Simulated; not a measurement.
# LiH (001) on Al(100): work function and capacitance, part 2 of 5

How does LiH (001) on Al(100) act as a gate dielectric or work-function layer?

Plane-wave DFT, PBE-D3(BJ), built-in PAW (set soft_1); PAW set soft_1 (the session's first sound run).

So far, work function, upper face (eV): step 2 (the bare metal) 4.31.

## (3) Film on the metal, relaxed, 6 atoms, units 1

System of this step: 1 unit of LiH (001) on Al(100). The cell holds 6 atoms: 4 Al, 1 Li and 1 H. Its edges and angles: a = 2.885 Å, b = 2.885 Å, c = 26.039 Å, α = 90.0°, β = 90.0°, γ = 90.0°. Regions: metal, 4 atoms (4 Al); film, 2 atoms (1 Li and 1 H). Vacuum lies along c.

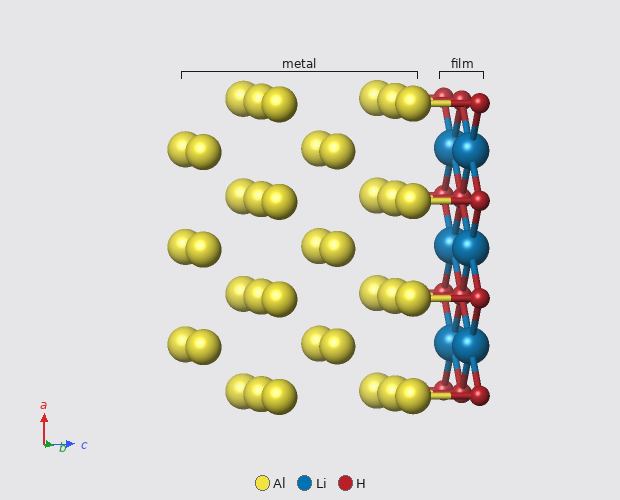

The cell of this step (aluminium yellow, lithium blue, hydrogen red). 3×2×1 cells are drawn. Some periodic images of atoms are drawn too.

The structure is relaxed first, because levels and dipoles at a surface follow the positions of the outer atoms.

input.yaml reads:

```yaml
crystal:
  lattice:
    - [2.88499567, 0.0, 0.0]
    - [0.0, 2.88499567, 0.0]
    - [0.0, 0.0, 26.0392383477]
  atoms:
    - { symbol: Al, position: [0.5, 0.5, 0.3456322293] }
    - { symbol: Al, position: [0.0, 0.0, 0.4229416891] }
    - { symbol: Al, position: [0.5, 0.5, 0.5002511488] }
    - { symbol: Al, position: [0.0, 0.0, 0.5775606086] }
    - { symbol: Li, position: [0.5, 0.5, 0.6543677707] }
    - { symbol: H, position: [0.0, 0.0, 0.6543677707] }
kpoints:
  mp_grid: { grid: [12, 12, 1] }
hamiltonian:
  xc: pbe
  dispersion: d3bj
  pseudopotentials: { kind: paw, paw: { folder: soft_1 } }
scf:
  occupations: { method: fermi_dirac, width: 0.1 }
  convergence: { dr2_threshold: 1.0e-09 }
efield:
  axis: 3
  dipole_correction: true
  ramp_position: 0.97
  ramp_width: 0.06
relax:
  f_tol: 0.01
  max_steps: 90
  constraints: [{ sites: [0, 1] }]
output:
  write_potential: true
  write_density: true
  volumetric_format: npy
```

The run is started by

```
dft run input.yaml --threads 2 --pin off --max-ram 3072MiB --backend cpu --events-out ev --progress --plain --runs-dir out
```

Numbers of over 12 decimals in the logs are rounded to 6 here.

The program printed:

```text
[...]
Crystal: 6 atoms, lattice volume = 216.730 Å³
Basis set: ecut = 420 eV, 4211 PW (Γ), exchange–correlation on 40×40×360 points (8 copies of the dense FFT grid, shifted against one another)
Bands: 14, of which v1, the nominal top of the filled ones, is band 8 counted from 1 (7 counted from 0)
Symmetry: 8 space group operations
[...]
k-points: 28 of 144
[...]
SCF iter   1: F=—  HF=-2372.531667 eV  |F-HF|=—  |Δ(HF+E_count)|=         —  Δρ=2.44e-2  dr2=8.06e0  ethr=3.10e-3  p=0.000 e·Å  D=2.99e-8 V/Å  ΔV_dip=-0.00 eV  dr2_dipole=1.93e0  V_vac-E_F(+/−)=6.76/6.76 eV  ⟨swp⟩=10.0  Hψ=3467  notcnv=0
[...]
SCF iter  10: F=-2371.496570 eV  HF=-2371.496570 eV  |F-HF|=4.18e-10  |Δ(HF+E_count)|=   1.16e-9  Δρ=1.81e-7  dr2=1.13e-10  ethr=6.25e-12  p=0.069 e·Å  D=5.77e-2 V/Å  ΔV_dip=-1.50 eV  dr2_dipole=4.06e-13  V_vac-E_F(+/−)=2.88/4.39 eV  ⟨swp⟩=8.3  Hψ=2107  notcnv=0
SCF 1 converged in 10 iterations: F = -2371.496570 eV  dr2 = 1.13e-10
[...]
relax step   1: F+E_penalty+E_count = -2371.49657030 eV  Δ(F+E_penalty+E_count) = +0.000e0 eV  max|allowed force component| = 2.429e-1 eV/Å  Δτ_max = 0.0000 Å  (10 SCF iters, accepted)
[...]
SCF iter   7: F=-2371.511957 eV  HF=-2371.511957 eV  |F-HF|=9.24e-10  |Δ(HF+E_count)|=   1.42e-8  Δρ=2.76e-7  dr2=4.57e-10  ethr=6.25e-12  p=0.066 e·Å  D=5.49e-2 V/Å  ΔV_dip=-1.43 eV  dr2_dipole=1.13e-13  V_vac-E_F(+/−)=2.96/4.39 eV  ⟨swp⟩=8.5  Hψ=2137  notcnv=0
SCF 2 converged in 7 iterations: F = -2371.511957 eV  dr2 = 4.57e-10
relax step   2: F+E_penalty+E_count = -2371.51195688 eV  Δ(F+E_penalty+E_count) = -1.539e-2 eV  max|allowed force component| = 1.064e-1 eV/Å  Δτ_max = 0.0561 Å  (7 SCF iters, accepted)
[...]
SCF iter   8: F=-2371.515560 eV  HF=-2371.515560 eV  |F-HF|=3.20e-10  |Δ(HF+E_count)|=   1.74e-9  Δρ=1.31e-7  dr2=1.60e-10  ethr=6.25e-12  p=0.053 e·Å  D=4.45e-2 V/Å  ΔV_dip=-1.16 eV  dr2_dipole=3.60e-11  V_vac-E_F(+/−)=3.23/4.39 eV  ⟨swp⟩=8.2  Hψ=2039  notcnv=0
SCF 3 converged in 8 iterations: F = -2371.515560 eV  dr2 = 1.60e-10
relax step   3: F+E_penalty+E_count = -2371.51556014 eV  Δ(F+E_penalty+E_count) = -3.603e-3 eV  max|allowed force component| = 9.349e-2 eV/Å  Δτ_max = 0.1195 Å  (8 SCF iters, accepted)
SCF iter   1: F=—  HF=-2371.518456 eV  |F-HF|=—  |Δ(HF+E_count)|=         —  Δρ=6.96e-4  dr2=1.45e-2  ethr=9.32e-4  p=0.053 e·Å  D=4.45e-2 V/Å  ΔV_dip=-1.16 eV  dr2_dipole=4.81e-3  V_vac-E_F(+/−)=3.21/4.37 eV  ⟨swp⟩=2.8  Hψ=1112  notcnv=0  defer=3
[...]
SCF iter   7: F=-2371.517664 eV  HF=-2371.517664 eV  |F-HF|=3.43e-10  |Δ(HF+E_count)|=   7.50e-9  Δρ=2.22e-7  dr2=6.67e-10  ethr=6.25e-12  p=0.058 e·Å  D=4.81e-2 V/Å  ΔV_dip=-1.25 eV  dr2_dipole=1.18e-10  V_vac-E_F(+/−)=3.14/4.39 eV  ⟨swp⟩=8.1  Hψ=2068  notcnv=0
SCF 4 converged in 7 iterations: F = -2371.517664 eV  dr2 = 6.67e-10
relax step   4: F+E_penalty+E_count = -2371.51766419 eV  Δ(F+E_penalty+E_count) = -2.104e-3 eV  max|allowed force component| = 3.532e-3 eV/Å  Δτ_max = 0.0512 Å  (7 SCF iters, accepted)
NSCF: frozen V_eff on 28 k-points
[...]
SCF converged after 7 iterations
Free energy (F): -2371.517664 eV
[...]
Internal energy: -2371.460508 eV  (E = F + TS)
E sigma→0 (E₀):  -2371.489086 eV
Entropy (-TS):   -0.057156 eV (-9.526 meV/atom)
Fermi energy:    0.349036 eV
Dipole field:    D = 0.048072 V/Å  (p = 0.057577 e·Å, saw-weighted, corrected)
Work function:   Φ+ = 3.1362 eV   Φ− = 4.3880 eV
[...]
--- Forces (eV/Å), atoms counted from 1 ---
  atom   1  Al    -0.00000000    -0.00000000    -0.03632494
  atom   2  Al     0.00000000    -0.00000000     0.03123354
  atom   3  Al    -0.00000000     0.00000000    -0.00087817
  atom   4  Al     0.00000000     0.00000000     0.00353171
  atom   5  Li    -0.00000000     0.00000000    -0.00052817
  atom   6  H      0.00000000    -0.00000000     0.00296275
  max |Σ_I F_I| component: 3.29e-6 eV/Å
--- Band table (eV; the first three rows and the last of 28) ---
  k-point 0: bands = [... 4 lower, -5.4220, -3.1768, -1.1066, 1.8024, 3.0516, 3.8931, 4.7211, 4.9994, ... 2 higher]
  k-point 1: bands = [... 4 lower, -5.3298, -3.0712, -0.9967, 1.9111, 3.1558, 3.8073, 4.0100, 4.8396, ... 2 higher]
  k-point 2: bands = [... 4 lower, -5.0583, -2.7571, -0.6700, 1.4912, 2.3038, 2.7636, 3.5097, 4.3508, ... 2 higher]
  k-point 27: bands = [... 4 lower, -1.0019, -1.0019, -0.9403, -0.8426, 0.4202, 0.6674, 0.7643, 0.7643, ... 2 higher]
--- Relaxed structure (4 steps of the walk, 4 accepted, 0 SCFs on fresh bases) ---
  F+E_penalty+E_count = -2371.51766419 eV   max|allowed force component| = 3.532e-3 eV/Å
  atoms:
    - { symbol: Al, position: [0.500000, 0.500000, 0.3456322293] }
    - { symbol: Al, position: [0.0, 0.0, 0.4229416891] }
    - { symbol: Al, position: [0.500000, 0.500000, 0.498653] }
    - { symbol: Al, position: [-2.9913493691477048e-18, 0, 0.575855] }
    - { symbol: Li, position: [0.500000, 0.500000, 0.657967] }
    - { symbol: H, position: [1.0773443775403386e-17, 0.0, 0.660511] }
```

Run time: 38 s. Hardware: 2 threads of Arm Neoverse N1, shared host; peak memory 0.41 GiB.

Relaxation path:

```
step  energy less that of the first step (eV)  largest force component (eV/Å)
   1                                   0.0000                          0.2429
   2                                  -0.0154                          0.1064
   3                                  -0.0190                          0.0935
   4                                  -0.0211                          0.0035
```

Forces are held to the 8 operations that the run works with; a distortion that breaks them can't arise in this run.

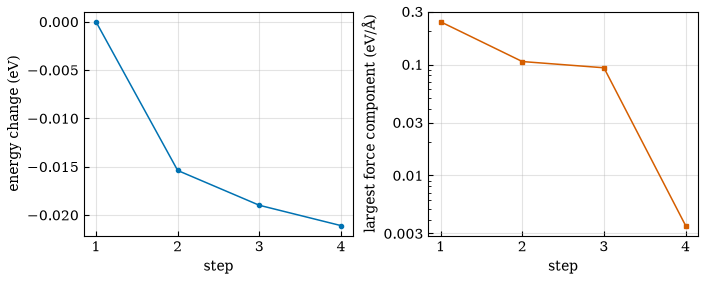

Energy and largest force along the relaxation.

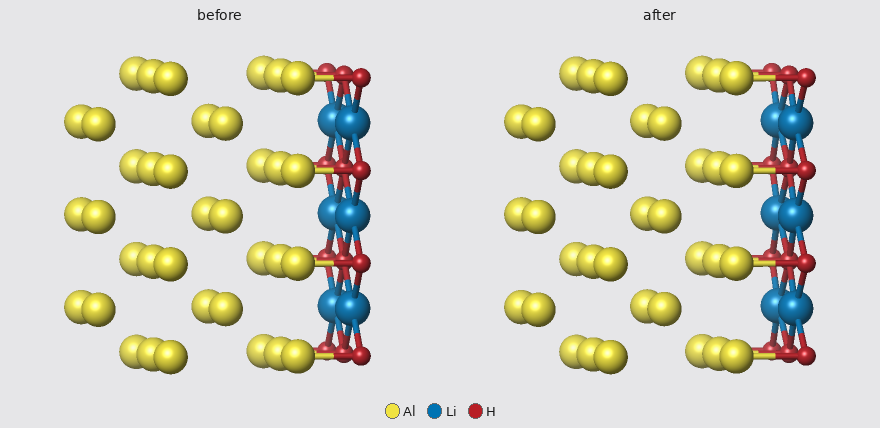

The structure before and after the relaxation, drawn at the same scale.

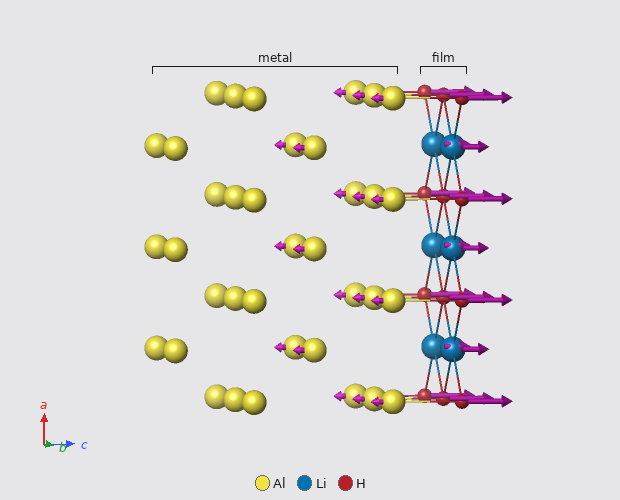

Displacements in the relaxation, exaggerated; the longest in the cell stands for 0.16 Å. 3×2×1 cells are drawn. Some periodic images of atoms are drawn too.

The atoms that moved most (Å):

```csv
atom,dx,dy,dz,length
H6,0.000,0.000,0.160,0.160
Li5,0.000,0.000,0.094,0.094
Al4,0.000,0.000,-0.044,0.044
Al3,0.000,0.000,-0.042,0.042
```

This step gave:

```
energy at zero smearing        : -2371.4891 eV
work function, upper face      : 3.136 eV
work function, lower face      : 4.388 eV
dipole along the normal        : 0.05758 e·Å
step between the vacuum levels : -1.252 eV
```

Running mean over 2.013 and then 2.04 Å of the planar mean; the ramp of the sawtooth is left out. Table of electron's electrostatic potential energy less the Fermi level by z:

| z (Å) | electron's electrostatic potential energy less the Fermi level (eV) |
| --- | --- |
| 4 | 4.39 |
| 6 | 4.22 |
| 8 | -0.105 |
| 10 | -3.97 |
| 12 | -4.12 |
| 14 | -4.01 |
| 16 | -3.03 |
| 18 | -0.239 |
| 20 | 3.03 |
| 22 | 3.14 |

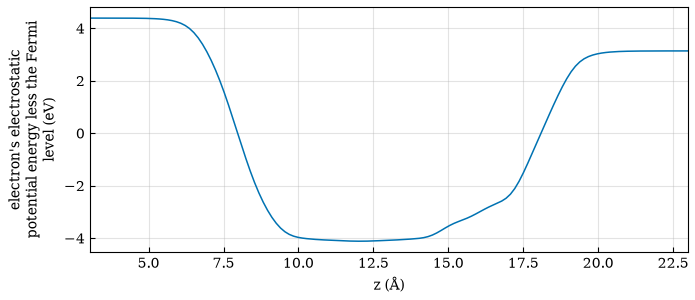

Electron's electrostatic potential energy less the Fermi level, plotted against z.

The relaxation took 4 steps and lowered the energy by 0.021 eV; the largest force on the free atoms ends at 0.0035 eV/Å.

The work function is now 3.14 eV, -1.17 eV from the bare metal.

## (4) Single point, 6 atoms, units 1, field 0.1 V/Å

A sawtooth potential applies the field, turning back in the middle of the vacuum. With the dipole correction the typed value is the field outside the slab. The induced dipole is small, so the SCF threshold is tight.

input.yaml, the sections that differ from step 3:

```yaml
crystal:
  lattice:
    - [2.88499567, 0.0, 0.0]
    - [0.0, 2.88499567, 0.0]
    - [0.0, 0.0, 26.0392383477]
  atoms:
    - { symbol: Al, position: [0.5, 0.5, 0.3456322293] }
    - { symbol: Al, position: [0.0, 0.0, 0.4229416891] }
    - { symbol: Al, position: [0.5, 0.5, 0.4986528328] }
    - { symbol: Al, position: [0.0, 0.0, 0.5758547786] }
    - { symbol: Li, position: [0.5, 0.5, 0.6579671845] }
    - { symbol: H, position: [0.0, 0.0, 0.6605113739] }
scf:
  occupations: { method: fermi_dirac, width: 0.1 }
  convergence: { dr2_threshold: 1.0e-10 }
efield:
  axis: 3
  dipole_correction: true
  ramp_position: 0.9644
  ramp_width: 0.0774
  amplitude: 0.1
# kpoints, hamiltonian, output: as in step 3
# relax: removed
```

The program printed:

```text
[...]
Crystal: 6 atoms, lattice volume = 216.730 Å³
Basis set: ecut = 420 eV, 4211 PW (Γ)
Bands: 14, of which v1, the nominal top of the filled ones, is band 8 counted from 1 (7 counted from 0)
Symmetry: 8 space group operations
[...]
k-points: 28 of 144
[...]
SCF iter   1: F=—  HF=-2372.499879 eV  |F-HF|=—  |Δ(HF+E_count)|=         —  Δρ=2.45e-2  dr2=7.19e0  ethr=3.10e-3  p=0.052 e·Å  D=4.36e-2 V/Å  ΔV_dip=-1.13 eV  dr2_dipole=1.82e0  V_vac-E_F(+/−)=7.32/6.12 eV  ⟨swp⟩=9.9  Hψ=3418  notcnv=0
[...]
SCF iter  10: F=-2371.526114 eV  HF=-2371.526114 eV  |F-HF|=1.50e-11  |Δ(HF+E_count)|=  3.79e-10  Δρ=1.13e-7  dr2=9.06e-11  ethr=1.00e-12  p=0.109 e·Å  D=9.10e-2 V/Å  ΔV_dip=-2.37 eV  dr2_dipole=4.73e-12  V_vac-E_F(+/−)=3.73/3.77 eV  ⟨swp⟩=4.5  Hψ=1852  notcnv=0
SCF 1 converged in 10 iterations: F = -2371.526114 eV  dr2 = 9.06e-11
[...]
SCF converged after 10 iterations
Free energy (F): -2371.526114 eV
[...]
Internal energy: -2371.468881 eV  (E = F + TS)
E sigma→0 (E₀):  -2371.497498 eV
Entropy (-TS):   -0.057233 eV (-9.539 meV/atom)
Fermi energy:    0.339743 eV
Dipole field:    D = 0.091010 V/Å  (p = 0.109005 e·Å, saw-weighted, corrected)
Work function:   not extracted (applied field tilts the vacuum); planar V_es + V_field profile in the machine report
[...]
--- Band table (eV; the first three rows and the last of 28) ---
  k-point 0: bands = [... 4 lower, -5.4255, -3.1841, -1.1110, 1.8292, 3.1472, 3.9860, 4.7556, 4.8803, ... 2 higher]
  k-point 1: bands = [... 4 lower, -5.3333, -3.0786, -1.0014, 1.9382, 3.2479, 3.7956, 4.1135, 4.8435, ... 2 higher]
  k-point 2: bands = [... 4 lower, -5.0617, -2.7649, -0.6756, 1.4841, 2.3346, 2.7544, 3.5866, 4.4752, ... 2 higher]
  k-point 27: bands = [... 4 lower, -1.0105, -1.0105, -0.9492, -0.8509, 0.4112, 0.6587, 0.7562, 0.7562, ... 2 higher]
```

Elapsed: 15 s, on 2 threads; peak memory 0.38 GiB.

The column dr2 measures how far the density is from self-consistency, as an energy; F and HF (Harris–Foulkes) agree once it is small.

This step gave:

- energy at zero smearing: -2371.4975 eV
- dipole along the normal: 0.1090 e·Å

The dipole is 0.109 e·Å.

## (5) Single point, 6 atoms, units 1, field -0.1 V/Å

input.yaml, as its differences from that of step 4:

```diff
@@ -26,3 +26,3 @@
   ramp_width: 0.0774
-  amplitude: 0.1
+  amplitude: -0.1
 output:
```

The program printed:

```text
[...]
Crystal: 6 atoms, lattice volume = 216.730 Å³
Basis set: ecut = 420 eV, 4211 PW (Γ)
Bands: 14, of which v1, the nominal top of the filled ones, is band 8 counted from 1 (7 counted from 0)
Symmetry: 8 space group operations
[...]
k-points: 28 of 144
[...]
SCF iter   1: F=—  HF=-2372.502134 eV  |F-HF|=—  |Δ(HF+E_count)|=         —  Δρ=2.45e-2  dr2=7.29e0  ethr=3.10e-3  p=-0.052 e·Å  D=-4.36e-2 V/Å  ΔV_dip=1.13 eV  dr2_dipole=1.81e0  V_vac-E_F(+/−)=6.11/7.33 eV  ⟨swp⟩=9.9  Hψ=3436  notcnv=0
[...]
SCF iter  11: F=-2371.514607 eV  HF=-2371.514607 eV  |F-HF|=3.64e-12  |Δ(HF+E_count)|=  6.28e-11  Δρ=2.52e-8  dr2=2.94e-12  ethr=1.00e-12  p=0.006 e·Å  D=4.99e-3 V/Å  ΔV_dip=-0.13 eV  dr2_dipole=1.16e-14  V_vac-E_F(+/−)=2.48/4.96 eV  ⟨swp⟩=6.6  Hψ=1633  notcnv=0
SCF 1 converged in 11 iterations: F = -2371.514607 eV  dr2 = 2.94e-12
[...]
SCF converged after 11 iterations
Free energy (F): -2371.514607 eV
[...]
Internal energy: -2371.457529 eV  (E = F + TS)
E sigma→0 (E₀):  -2371.486068 eV
Entropy (-TS):   -0.057078 eV (-9.513 meV/atom)
Fermi energy:    0.364055 eV
Dipole field:    D = 0.004991 V/Å  (p = 0.005978 e·Å, saw-weighted, corrected)
Work function:   not extracted (applied field tilts the vacuum); planar V_es + V_field profile in the machine report
[...]
--- Band table (eV; the first three rows and the last of 28) ---
  k-point 0: bands = [... 4 lower, -5.4126, -3.1637, -1.0967, 1.7704, 2.9119, 3.6776, 4.7054, 5.0921, ... 2 higher]
  k-point 1: bands = [... 4 lower, -5.3205, -3.0580, -0.9865, 1.8790, 3.0219, 3.7860, 3.8238, 4.8250, ... 2 higher]
  k-point 2: bands = [... 4 lower, -5.0489, -2.7434, -0.6589, 1.5037, 2.2679, 2.7788, 3.3933, 4.1192, ... 2 higher]
  k-point 27: bands = [... 4 lower, -0.9875, -0.9875, -0.9258, -0.8287, 0.4349, 0.6818, 0.7782, 0.7782, ... 2 higher]
```

It took 13 s on 2 threads; peak memory 0.38 GiB; 24 s of CPU time.

This step gave:

```
energy at zero smearing : -2371.4861 eV
dipole along the normal : 0.005978 e·Å
```

The dipole is 0.00598 e·Å.

[end of part 2 of 5]

[Logs are printed without paths, hosts, clocks, repeated set-up lines and the standing remarks that a program may print on its own settings, such as how far it seeks lower states.]

[Hosts, paths, dates, database ids (printed as entryN), source tags and the programs' standing remarks are cut or masked in the printed files.]

[Maps of the electrostatic potential energy from the program leave out the sawtooth potential of an applied field or a dipole correction, so their vacuum need not be flat; planar profiles and work functions include it.]
